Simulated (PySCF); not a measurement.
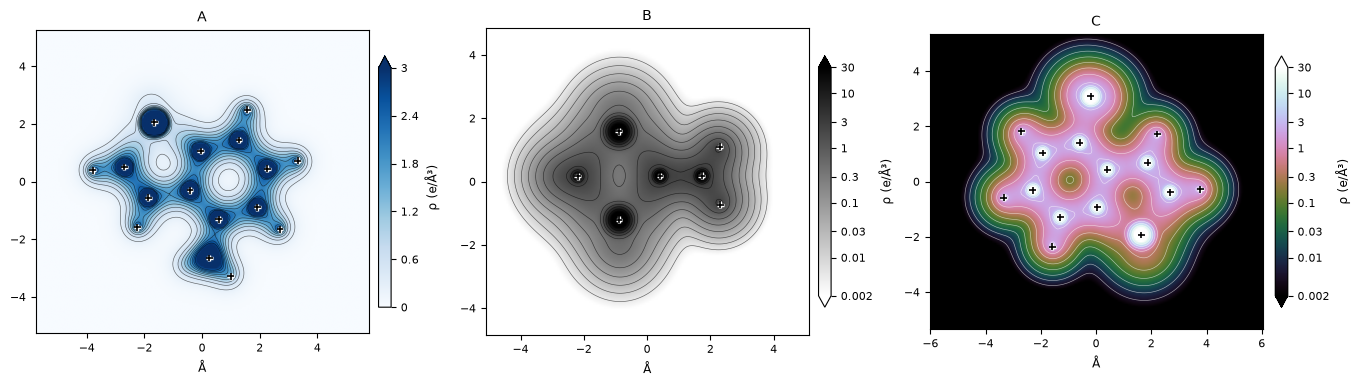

The total electron density of 3 systems, each on a plane through atoms (crosses mark nuclei in the plane).

The calculation used PBE0/pcSseg-1, SCF density, gas phase, non-relativistic in PySCF 2.14.0.

System 1: C$_{4}$H$_{7}$F$_{3}$Si$_{2}$, the plane of atoms Si3, C2 and Si5. Geometry: GFN2-xTB.

```
atom    x (Å)    y (Å)    z (Å)
   C  -1.6385   1.0866  -1.4001
   C  -1.0152   0.4335  -0.4310
  Si  -1.4405  -1.1617   0.5436
   C   0.1243  -0.7469   1.6005
  Si   0.6038   0.7452   0.5099
   C   2.0697   0.2072  -0.6558
   F   1.8543  -0.9926  -1.2355
   F   3.2498   0.0986  -0.0083
   F   2.2823   1.0765  -1.6658
   H  -1.2526   1.9980  -1.8326
   H  -2.5722   0.7346  -1.8138
   H  -1.3528  -2.3974  -0.2308
   H  -2.7024  -1.0993   1.2847
   H  -0.1095  -0.4715   2.6250
   H   0.8648  -1.5401   1.6572
   H   1.0270   2.0384   1.0416
```

System 2: C$_{8}$H$_{7}$ClSi, the plane of atoms C6, C7 and C8. Geometry: PBE0-D3(BJ)/def2-SVP.

```xyz
17

Cl   -0.0617    6.4602    0.4567
C     0.2464    4.7595    0.6221
C     1.5705    4.3155    0.6244
C     1.8463    2.9582    0.7553
C     0.8038    2.0343    0.8844
C    -0.5142    2.4743    0.8822
C    -0.8103    3.8532    0.7497
C    -2.2441    4.1930    0.7607
C    -3.1252    3.1787    0.8928
Si   -2.1654    1.5793    1.0312
H     2.3757    5.0450    0.5224
H     2.8849    2.6198    0.7559
H     1.0355    0.9710    0.9865
H    -2.5363    5.2428    0.6621
H    -4.2026    3.3556    0.9092
H    -2.3389    0.8645    2.3328
H    -2.4194    0.6036   -0.0725
```

System 3: C$_{8}$H$_{9}$NSi, the plane of atoms C2, C7 and C6. Geometry: PBE0-D3(BJ)/def2-SVP.

```tsv
atom	x (Å)	y (Å)	z (Å)
N	-1.8258	1.8565	-0.5764
C	-1.2668	0.6016	-0.4367
C	-1.9963	-0.5469	-0.7998
C	-1.4453	-1.8173	-0.7001
C	-0.1403	-1.9962	-0.2274
C	0.6018	-0.8778	0.1312
C	0.0542	0.4222	0.0242
C	0.9654	1.5107	0.4179
C	2.2017	1.1839	0.8554
Si	2.3520	-0.6785	0.7931
H	-2.8332	1.8817	-0.6630
H	-1.4682	2.5845	0.0268
H	-3.0198	-0.4266	-1.1661
H	-2.0459	-2.6830	-0.9908
H	0.2795	-3.0019	-0.1474
H	0.6410	2.5548	0.3342
H	2.9262	1.9445	1.1525
H	2.5709	-1.3301	2.1224
H	3.4121	-1.1775	-0.1374
```

Question: Which map belongs to which system?

Answer: Panel A is system 3, C$_{8}$H$_{9}$NSi: the plane holds N, C, Si and H. C–C (1.35 Å): the density is about 2.2 e/Å³ at the midpoint. Panel B is system 1, C$_{4}$H$_{7}$F$_{3}$Si$_{2}$: the plane holds C, Si and H. C–C (1.32 Å): the density is about 2.3 e/Å³ at the midpoint. Panel C is system 2, C$_{8}$H$_{7}$ClSi: the plane holds Cl, C, Si and H. C–C (1.35 Å): ρ is about 2.2 e/Å³ halfway.

Run times: 3 timed runs behind this (PBE0/pcSseg-1 NMR shielding; inputs of 16 to 19 atoms) took 2.1 to 3.3 min of wall time each, on one thread of Intel Xeon at 2.5 GHz. The hosts were shared, so the times are rough.
